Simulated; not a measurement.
Molecular dynamics, with input and output: BH₃F (part 1 of 4)

- system: BH₃F, multiplicity 2
- method: UKS PBE-D4/def2-SVP

It belongs to a series of runs on one base structure; here: dynamics from the highest image of the converged band. Figures and captions count atoms from 1; the log counts them from 0 in places.

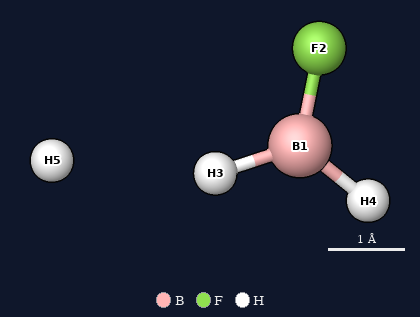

The structure as given in the input (ball-and-stick view, seen at a tilt; atoms are numbered from 1 in the order of the input).

**Results in brief**

| quantity | value |
| --- | --- |
| outcome | finished |
| mean temperature over the second half | 63 K |
| trajectory | 200 steps, 100 fs |
| ensemble | nve |
| temperature in the input | 100.0 K |
| time step | 0.5 fs |
| potential energy (last step) | −3433.4818 eV |
| mean-field energy (last step) | −3433.4563 eV |
| ⟨S²⟩ (last step) | 0.750 |
| largest force (length of the vector) (last step) | 0.396 eV/Å |
| hardware | 1 thread of AMD EPYC (Zen 5), 24 GiB of memory available, shared host |
| wall time | 67 s |
| peak memory | 0.11 GiB |

**Remarks**

So short a trajectory is not equilibrated.

**Input file**
```yaml
crystal:
  periodic: [false, false, false]
  atoms:
    - { symbol: B, position_ang: [-0.365712, -0.254854, 0.011859] }
    - { symbol: F, position_ang: [-1.024433, -1.249994, 0.592216] }
    - { symbol: H, position_ang: [0.567007, 0.234368, 0.624225] }
    - { symbol: H, position_ang: [-0.739761, 0.101671, -1.091967] }
    - { symbol: H, position_ang: [1.562899, 1.16881, 3.033668] }
magnetization:
  spin_polarized: true
  initial_magnetization: 1
basis:
  gaussian: { orbitals: def2-SVP }
hamiltonian:
  xc: pbe
  dispersion: d4
md:
  timestep: 0.5
  n_steps: 200
  ensemble: nve
  temperature: 100.0
  initial_velocities: maxwell_boltzmann
  seed: 11387
```

Launched with:
```bash
dft run input.yaml --threads 1 --pin off --max-ram 2048MiB --backend cpu --events-out ev --progress --plain --runs-dir out
```

**The program's output**
```
Engine: dft, x86_64-unknown-linux-gnu
Functional definition: PBE
  parameter kappa = 0.804
  parameter beta = 0.06672455060314922
  exchange = pbe_x(kappa = kappa, mu = beta*pi^2/3)
  correlation = pbe_c(beta = beta)
476 factors; their error is unknown
mean field evaluation 1: about -3432.4201 eV, gradient 1.5e1 eV
mean field evaluation 2: about -3431.7933 eV, gradient 2.4e1 eV
mean field evaluation 4: about -3433.4749 eV, gradient 6.6e-1 eV
mean field evaluation 8: about -3433.4590 eV, gradient 3.6e-2 eV
mean field -3433.45905380 eV, -126.1772929451 hartree, gradient 2.9e-5 eV, S^2 0.750014; 0 other end points of the search recorded, 0 dependent functions left out
the calculation of the forces begins
reference -3433.45908925 eV, -126.1772942479 hartree; 9, 8 occupied and 34, 35 virtual orbitals, 476 factors
md step     0: t =     0.00 fs  T =   100.0 K  F+E_penalty+E_count = -3433.48564730 eV  E_kin = 0.038778 eV  conserved = -3433.44686930 eV  (23 SCF iters)
these checks for a lower state are left out or cut short: starts, cluster_reference, orbital_swaps, neighbouring_geometries, increment
476 factors; their error is unknown
mean field evaluation 16: about -3433.4767 eV, gradient 3.4e-4 eV
mean field -3433.45832519 eV, -126.1772661690 hartree, gradient 2.2e-5 eV, S^2 0.750014; 0 other end points of the search recorded, 0 dependent functions left out
the calculation of the forces begins
reference -3433.45836059 eV, -126.1772674699 hartree; 9, 8 occupied and 34, 35 virtual orbitals, 476 factors
md step     1: t =     0.50 fs  T =    98.1 K  F+E_penalty+E_count = -3433.48491634 eV  E_kin = 0.038054 eV  conserved = -3433.44686276 eV  (27 SCF iters)
[... from here on the SCF iterations and repeated set-up lines of each step are left out, up to the last step ...]
md step     2: t =     1.00 fs  T =    93.1 K  F+E_penalty+E_count = -3433.48294191 eV  E_kin = 0.036098 eV  conserved = -3433.44684376 eV  (27 SCF iters)
md step     3: t =     1.50 fs  T =    85.6 K  F+E_penalty+E_count = -3433.48002292 eV  E_kin = 0.033207 eV  conserved = -3433.44681568 eV  (27 SCF iters)
md step     4: t =     2.00 fs  T =    76.9 K  F+E_penalty+E_count = -3433.47659987 eV  E_kin = 0.029816 eV  conserved = -3433.44678433 eV  (22 SCF iters)
md step     5: t =     2.50 fs  T =    68.1 K  F+E_penalty+E_count = -3433.47316384 eV  E_kin = 0.026407 eV  conserved = -3433.44675655 eV  (21 SCF iters)
md step     6: t =     3.00 fs  T =    60.4 K  F+E_penalty+E_count = -3433.47014956 eV  E_kin = 0.023411 eV  conserved = -3433.44673836 eV  (21 SCF iters)
md step     7: t =     3.50 fs  T =    54.4 K  F+E_penalty+E_count = -3433.46784242 eV  E_kin = 0.021109 eV  conserved = -3433.44673303 eV  (20 SCF iters)
md step     8: t =     4.00 fs  T =    50.5 K  F+E_penalty+E_count = -3433.46632717 eV  E_kin = 0.019587 eV  conserved = -3433.44674020 eV  (21 SCF iters)
md step     9: t =     4.50 fs  T =    48.3 K  F+E_penalty+E_count = -3433.46549346 eV  E_kin = 0.018737 eV  conserved = -3433.44675603 eV  (21 SCF iters)
md step    10: t =     5.00 fs  T =    47.2 K  F+E_penalty+E_count = -3433.46509443 eV  E_kin = 0.018320 eV  conserved = -3433.44677470 eV  (21 SCF iters)
md step    11: t =     5.50 fs  T =    46.5 K  F+E_penalty+E_count = -3433.46483692 eV  E_kin = 0.018047 eV  conserved = -3433.44679009 eV  (21 SCF iters)
md step    12: t =     6.00 fs  T =    45.6 K  F+E_penalty+E_count = -3433.46447483 eV  E_kin = 0.017677 eV  conserved = -3433.44679813 eV  (20 SCF iters)
md step    13: t =     6.50 fs  T =    44.0 K  F+E_penalty+E_count = -3433.46387724 eV  E_kin = 0.017080 eV  conserved = -3433.44679686 eV  (22 SCF iters)
md step    14: t =     7.00 fs  T =    42.0 K  F+E_penalty+E_count = -3433.46305898 eV  E_kin = 0.016272 eV  conserved = -3433.44678705 eV  (22 SCF iters)
md step    15: t =     7.50 fs  T =    39.7 K  F+E_penalty+E_count = -3433.46216972 eV  E_kin = 0.015398 eV  conserved = -3433.44677164 eV  (22 SCF iters)
md step    16: t =     8.00 fs  T =    37.9 K  F+E_penalty+E_count = -3433.46145074 eV  E_kin = 0.014697 eV  conserved = -3433.44675423 eV  (22 SCF iters)
md step    17: t =     8.50 fs  T =    37.2 K  F+E_penalty+E_count = -3433.46117510 eV  E_kin = 0.014436 eV  conserved = -3433.44673897 eV  (22 SCF iters)
md step    18: t =     9.00 fs  T =    38.3 K  F+E_penalty+E_count = -3433.46158309 eV  E_kin = 0.014854 eV  conserved = -3433.44672915 eV  (21 SCF iters)
md step    19: t =     9.50 fs  T =    41.5 K  F+E_penalty+E_count = -3433.46282781 eV  E_kin = 0.016100 eV  conserved = -3433.44672748 eV  (21 SCF iters)
md step    20: t =    10.00 fs  T =    46.9 K  F+E_penalty+E_count = -3433.46493588 eV  E_kin = 0.018201 eV  conserved = -3433.44673480 eV  (24 SCF iters)
md step    21: t =    10.50 fs  T =    54.3 K  F+E_penalty+E_count = -3433.46779174 eV  E_kin = 0.021041 eV  conserved = -3433.44675076 eV  (21 SCF iters)
md step    22: t =    11.00 fs  T =    62.8 K  F+E_penalty+E_count = -3433.47114427 eV  E_kin = 0.024371 eV  conserved = -3433.44677338 eV  (21 SCF iters)
md step    23: t =    11.50 fs  T =    71.8 K  F+E_penalty+E_count = -3433.47463750 eV  E_kin = 0.027838 eV  conserved = -3433.44679943 eV  (22 SCF iters)
md step    24: t =    12.00 fs  T =    80.0 K  F+E_penalty+E_count = -3433.47786146 eV  E_kin = 0.031037 eV  conserved = -3433.44682492 eV  (22 SCF iters)
md step    25: t =    12.50 fs  T =    86.6 K  F+E_penalty+E_count = -3433.48041704 eV  E_kin = 0.033572 eV  conserved = -3433.44684544 eV  (22 SCF iters)
md step    26: t =    13.00 fs  T =    90.6 K  F+E_penalty+E_count = -3433.48198611 eV  E_kin = 0.035129 eV  conserved = -3433.44685702 eV  (22 SCF iters)
md step    27: t =    13.50 fs  T =    91.6 K  F+E_penalty+E_count = -3433.48239333 eV  E_kin = 0.035536 eV  conserved = -3433.44685711 eV  (22 SCF iters)
md step    28: t =    14.00 fs  T =    89.7 K  F+E_penalty+E_count = -3433.48164522 eV  E_kin = 0.034800 eV  conserved = -3433.44684539 eV  (22 SCF iters)
md step    29: t =    14.50 fs  T =    85.4 K  F+E_penalty+E_count = -3433.47993364 eV  E_kin = 0.033109 eV  conserved = -3433.44682422 eV  (22 SCF iters)
md step    30: t =    15.00 fs  T =    79.4 K  F+E_penalty+E_count = -3433.47759758 eV  E_kin = 0.030799 eV  conserved = -3433.44679833 eV  (21 SCF iters)
md step    31: t =    15.50 fs  T =    72.9 K  F+E_penalty+E_count = -3433.47504824 eV  E_kin = 0.028274 eV  conserved = -3433.44677374 eV  (21 SCF iters)
md step    32: t =    16.00 fs  T =    66.8 K  F+E_penalty+E_count = -3433.47267501 eV  E_kin = 0.025919 eV  conserved = -3433.44675606 eV  (21 SCF iters)
md step    33: t =    16.50 fs  T =    61.9 K  F+E_penalty+E_count = -3433.47075838 eV  E_kin = 0.024010 eV  conserved = -3433.44674878 eV  (21 SCF iters)
md step    34: t =    17.00 fs  T =    58.4 K  F+E_penalty+E_count = -3433.46941564 eV  E_kin = 0.022663 eV  conserved = -3433.44675224 eV  (21 SCF iters)
md step    35: t =    17.50 fs  T =    56.3 K  F+E_penalty+E_count = -3433.46859525 eV  E_kin = 0.021832 eV  conserved = -3433.44676368 eV  (21 SCF iters)
md step    36: t =    18.00 fs  T =    55.0 K  F+E_penalty+E_count = -3433.46811916 eV  E_kin = 0.021341 eV  conserved = -3433.44677838 eV  (20 SCF iters)
md step    37: t =    18.50 fs  T =    54.1 K  F+E_penalty+E_count = -3433.46775625 eV  E_kin = 0.020965 eV  conserved = -3433.44679123 eV  (21 SCF iters)
md step    38: t =    19.00 fs  T =    52.9 K  F+E_penalty+E_count = -3433.46730188 eV  E_kin = 0.020504 eV  conserved = -3433.44679833 eV  (21 SCF iters)
md step    39: t =    19.50 fs  T =    51.2 K  F+E_penalty+E_count = -3433.46663987 eV  E_kin = 0.019842 eV  conserved = -3433.44679787 eV  (21 SCF iters)
md step    40: t =    20.00 fs  T =    48.9 K  F+E_penalty+E_count = -3433.46577207 eV  E_kin = 0.018982 eV  conserved = -3433.44679029 eV  (20 SCF iters)
md step    41: t =    20.50 fs  T =    46.5 K  F+E_penalty+E_count = -3433.46481313 eV  E_kin = 0.018035 eV  conserved = -3433.44677779 eV  (21 SCF iters)
md step    42: t =    21.00 fs  T =    44.3 K  F+E_penalty+E_count = -3433.46395682 eV  E_kin = 0.017193 eV  conserved = -3433.44676354 eV  (21 SCF iters)
md step    43: t =    21.50 fs  T =    43.0 K  F+E_penalty+E_count = -3433.46342634 eV  E_kin = 0.016675 eV  conserved = -3433.44675091 eV  (24 SCF iters)
md step    44: t =    22.00 fs  T =    43.0 K  F+E_penalty+E_count = -3433.46342088 eV  E_kin = 0.016678 eV  conserved = -3433.44674267 eV  (21 SCF iters)
md step    45: t =    22.50 fs  T =    44.7 K  F+E_penalty+E_count = -3433.46406969 eV  E_kin = 0.017329 eV  conserved = -3433.44674090 eV  (21 SCF iters)
md step    46: t =    23.00 fs  T =    48.1 K  F+E_penalty+E_count = -3433.46539978 eV  E_kin = 0.018653 eV  conserved = -3433.44674648 eV  (21 SCF iters)
md step    47: t =    23.50 fs  T =    53.0 K  F+E_penalty+E_count = -3433.46732234 eV  E_kin = 0.020563 eV  conserved = -3433.44675900 eV  (21 SCF iters)
md step    48: t =    24.00 fs  T =    59.0 K  F+E_penalty+E_count = -3433.46963884 eV  E_kin = 0.022862 eV  conserved = -3433.44677672 eV  (21 SCF iters)
md step    49: t =    24.50 fs  T =    65.2 K  F+E_penalty+E_count = -3433.47206715 eV  E_kin = 0.025270 eV  conserved = -3433.44679706 eV  (22 SCF iters)
md step    50: t =    25.00 fs  T =    70.8 K  F+E_penalty+E_count = -3433.47428348 eV  E_kin = 0.027467 eV  conserved = -3433.44681668 eV  (22 SCF iters)
md step    51: t =    25.50 fs  T =    75.2 K  F+E_penalty+E_count = -3433.47597637 eV  E_kin = 0.029144 eV  conserved = -3433.44683195 eV  (22 SCF iters)
md step    52: t =    26.00 fs  T =    77.5 K  F+E_penalty+E_count = -3433.47690393 eV  E_kin = 0.030064 eV  conserved = -3433.44683971 eV  (26 SCF iters)
md step    53: t =    26.50 fs  T =    77.6 K  F+E_penalty+E_count = -3433.47694374 eV  E_kin = 0.030106 eV  conserved = -3433.44683797 eV  (26 SCF iters)
md step    54: t =    27.00 fs  T =    75.5 K  F+E_penalty+E_count = -3433.47612340 eV  E_kin = 0.029297 eV  conserved = -3433.44682664 eV  (26 SCF iters)
md step    55: t =    27.50 fs  T =    71.7 K  F+E_penalty+E_count = -3433.47462124 eV  E_kin = 0.027813 eV  conserved = -3433.44680790 eV  (22 SCF iters)
md step    56: t =    28.00 fs  T =    66.9 K  F+E_penalty+E_count = -3433.47273234 eV  E_kin = 0.025947 eV  conserved = -3433.44678561 eV  (22 SCF iters)
md step    57: t =    28.50 fs  T =    62.0 K  F+E_penalty+E_count = -3433.47080554 eV  E_kin = 0.024041 eV  conserved = -3433.44676490 eV  (21 SCF iters)
md step    58: t =    29.00 fs  T =    57.8 K  F+E_penalty+E_count = -3433.46916452 eV  E_kin = 0.022414 eV  conserved = -3433.44675044 eV  (21 SCF iters)
md step    59: t =    29.50 fs  T =    54.9 K  F+E_penalty+E_count = -3433.46803557 eV  E_kin = 0.021290 eV  conserved = -3433.44674511 eV  (20 SCF iters)
md step    60: t =    30.00 fs  T =    53.5 K  F+E_penalty+E_count = -3433.46750274 eV  E_kin = 0.020754 eV  conserved = -3433.44674921 eV  (21 SCF iters)
md step    61: t =    30.50 fs  T =    53.5 K  F+E_penalty+E_count = -3433.46750296 eV  E_kin = 0.020742 eV  conserved = -3433.44676048 eV  (21 SCF iters)
md step    62: t =    31.00 fs  T =    54.4 K  F+E_penalty+E_count = -3433.46786039 eV  E_kin = 0.021085 eV  conserved = -3433.44677504 eV  (21 SCF iters)
md step    63: t =    31.50 fs  T =    55.6 K  F+E_penalty+E_count = -3433.46834639 eV  E_kin = 0.021558 eV  conserved = -3433.44678868 eV  (21 SCF iters)
md step    64: t =    32.00 fs  T =    56.6 K  F+E_penalty+E_count = -3433.46874527 eV  E_kin = 0.021947 eV  conserved = -3433.44679805 eV  (22 SCF iters)
md step    65: t =    32.50 fs  T =    57.0 K  F+E_penalty+E_count = -3433.46890688 eV  E_kin = 0.022105 eV  conserved = -3433.44680142 eV  (24 SCF iters)
md step    66: t =    33.00 fs  T =    56.7 K  F+E_penalty+E_count = -3433.46877497 eV  E_kin = 0.021976 eV  conserved = -3433.44679874 eV  (22 SCF iters)
md step    67: t =    33.50 fs  T =    55.7 K  F+E_penalty+E_count = -3433.46838901 eV  E_kin = 0.021598 eV  conserved = -3433.44679132 eV  (22 SCF iters)
md step    68: t =    34.00 fs  T =    54.4 K  F+E_penalty+E_count = -3433.46786447 eV  E_kin = 0.021083 eV  conserved = -3433.44678125 eV  (21 SCF iters)
md step    69: t =    34.50 fs  T =    53.1 K  F+E_penalty+E_count = -3433.46735996 eV  E_kin = 0.020589 eV  conserved = -3433.44677090 eV  (22 SCF iters)
md step    70: t =    35.00 fs  T =    52.3 K  F+E_penalty+E_count = -3433.46703967 eV  E_kin = 0.020277 eV  conserved = -3433.44676246 eV  (21 SCF iters)
md step    71: t =    35.50 fs  T =    52.3 K  F+E_penalty+E_count = -3433.46703792 eV  E_kin = 0.020280 eV  conserved = -3433.44675761 eV  (21 SCF iters)
md step    72: t =    36.00 fs  T =    53.3 K  F+E_penalty+E_count = -3433.46743121 eV  E_kin = 0.020674 eV  conserved = -3433.44675763 eV  (21 SCF iters)
md step    73: t =    36.50 fs  T =    55.3 K  F+E_penalty+E_count = -3433.46821982 eV  E_kin = 0.021457 eV  conserved = -3433.44676285 eV  (21 SCF iters)
md step    74: t =    37.00 fs  T =    58.2 K  F+E_penalty+E_count = -3433.46932263 eV  E_kin = 0.022550 eV  conserved = -3433.44677256 eV  (21 SCF iters)
md step    75: t =    37.50 fs  T =    61.4 K  F+E_penalty+E_count = -3433.47058635 eV  E_kin = 0.023801 eV  conserved = -3433.44678544 eV  (21 SCF iters)
md step    76: t =    38.00 fs  T =    64.5 K  F+E_penalty+E_count = -3433.47180825 eV  E_kin = 0.025009 eV  conserved = -3433.44679930 eV  (21 SCF iters)
md step    77: t =    38.50 fs  T =    66.9 K  F+E_penalty+E_count = -3433.47277130 eV  E_kin = 0.025960 eV  conserved = -3433.44681147 eV  (21 SCF iters)
md step    78: t =    39.00 fs  T =    68.3 K  F+E_penalty+E_count = -3433.47328650 eV  E_kin = 0.026467 eV  conserved = -3433.44681929 eV  (21 SCF iters)
md step    79: t =    39.50 fs  T =    68.1 K  F+E_penalty+E_count = -3433.47323455 eV  E_kin = 0.026414 eV  conserved = -3433.44682073 eV  (21 SCF iters)
md step    80: t =    40.00 fs  T =    66.5 K  F+E_penalty+E_count = -3433.47259724 eV  E_kin = 0.025782 eV  conserved = -3433.44681500 eV  (20 SCF iters)
md step    81: t =    40.50 fs  T =    63.6 K  F+E_penalty+E_count = -3433.47146910 eV  E_kin = 0.024666 eV  conserved = -3433.44680293 eV  (21 SCF iters)
md step    82: t =    41.00 fs  T =    60.0 K  F+E_penalty+E_count = -3433.47004351 eV  E_kin = 0.023257 eV  conserved = -3433.44678697 eV  (21 SCF iters)
md step    83: t =    41.50 fs  T =    56.2 K  F+E_penalty+E_count = -3433.46857404 eV  E_kin = 0.021803 eV  conserved = -3433.44677061 eV  (21 SCF iters)
md step    84: t =    42.00 fs  T =    53.0 K  F+E_penalty+E_count = -3433.46731950 eV  E_kin = 0.020562 eV  conserved = -3433.44675748 eV  (20 SCF iters)
md step    85: t =    42.50 fs  T =    50.9 K  F+E_penalty+E_count = -3433.46648760 eV  E_kin = 0.019737 eV  conserved = -3433.44675027 eV  (21 SCF iters)
md step    86: t =    43.00 fs  T =    50.1 K  F+E_penalty+E_count = -3433.46619297 eV  E_kin = 0.019443 eV  conserved = -3433.44675000 eV  (21 SCF iters)
md step    87: t =    43.50 fs  T =    50.8 K  F+E_penalty+E_count = -3433.46644099 eV  E_kin = 0.019685 eV  conserved = -3433.44675586 eV  (21 SCF iters)
md step    88: t =    44.00 fs  T =    52.5 K  F+E_penalty+E_count = -3433.46713984 eV  E_kin = 0.020374 eV  conserved = -3433.44676570 eV  (24 SCF iters)
md step    89: t =    44.50 fs  T =    55.1 K  F+E_penalty+E_count = -3433.46813365 eV  E_kin = 0.021357 eV  conserved = -3433.44677685 eV  (21 SCF iters)
md step    90: t =    45.00 fs  T =    57.9 K  F+E_penalty+E_count = -3433.46924461 eV  E_kin = 0.022458 eV  conserved = -3433.44678687 eV  (21 SCF iters)
md step    91: t =    45.50 fs  T =    60.6 K  F+E_penalty+E_count = -3433.47031128 eV  E_kin = 0.023517 eV  conserved = -3433.44679417 eV  (21 SCF iters)
md step    92: t =    46.00 fs  T =    63.0 K  F+E_penalty+E_count = -3433.47121500 eV  E_kin = 0.024417 eV  conserved = -3433.44679805 eV  (21 SCF iters)
md step    93: t =    46.50 fs  T =    64.7 K  F+E_penalty+E_count = -3433.47189166 eV  E_kin = 0.025093 eV  conserved = -3433.44679862 eV  (20 SCF iters)
md step    94: t =    47.00 fs  T =    65.8 K  F+E_penalty+E_count = -3433.47233064 eV  E_kin = 0.025534 eV  conserved = -3433.44679656 eV  (20 SCF iters)
md step    95: t =    47.50 fs  T =    66.5 K  F+E_penalty+E_count = -3433.47256467 eV  E_kin = 0.025772 eV  conserved = -3433.44679284 eV  (20 SCF iters)
md step    96: t =    48.00 fs  T =    66.7 K  F+E_penalty+E_count = -3433.47265413 eV  E_kin = 0.025866 eV  conserved = -3433.44678856 eV  (21 SCF iters)
md step    97: t =    48.50 fs  T =    66.7 K  F+E_penalty+E_count = -3433.47266873 eV  E_kin = 0.025884 eV  conserved = -3433.44678477 eV  (21 SCF iters)
md step    98: t =    49.00 fs  T =    66.8 K  F+E_penalty+E_count = -3433.47266956 eV  E_kin = 0.025887 eV  conserved = -3433.44678264 eV  (21 SCF iters)
md step    99: t =    49.50 fs  T =    66.8 K  F+E_penalty+E_count = -3433.47269248 eV  E_kin = 0.025910 eV  conserved = -3433.44678275 eV  (20 SCF iters)
md step   100: t =    50.00 fs  T =    66.9 K  F+E_penalty+E_count = -3433.47273773 eV  E_kin = 0.025952 eV  conserved = -3433.44678529 eV  (21 SCF iters)
md step   101: t =    50.50 fs  T =    67.0 K  F+E_penalty+E_count = -3433.47276679 eV  E_kin = 0.025977 eV  conserved = -3433.44678987 eV  (22 SCF iters)
md step   102: t =    51.00 fs  T =    66.8 K  F+E_penalty+E_count = -3433.47270909 eV  E_kin = 0.025914 eV  conserved = -3433.44679544 eV  (22 SCF iters)
md step   103: t =    51.50 fs  T =    66.2 K  F+E_penalty+E_count = -3433.47247826 eV  E_kin = 0.025678 eV  conserved = -3433.44680055 eV  (22 SCF iters)
md step   104: t =    52.00 fs  T =    65.0 K  F+E_penalty+E_count = -3433.47199546 eV  E_kin = 0.025192 eV  conserved = -3433.44680358 eV  (22 SCF iters)
md step   105: t =    52.50 fs  T =    63.0 K  F+E_penalty+E_count = -3433.47121467 eV  E_kin = 0.024411 eV  conserved = -3433.44680320 eV  (22 SCF iters)
```
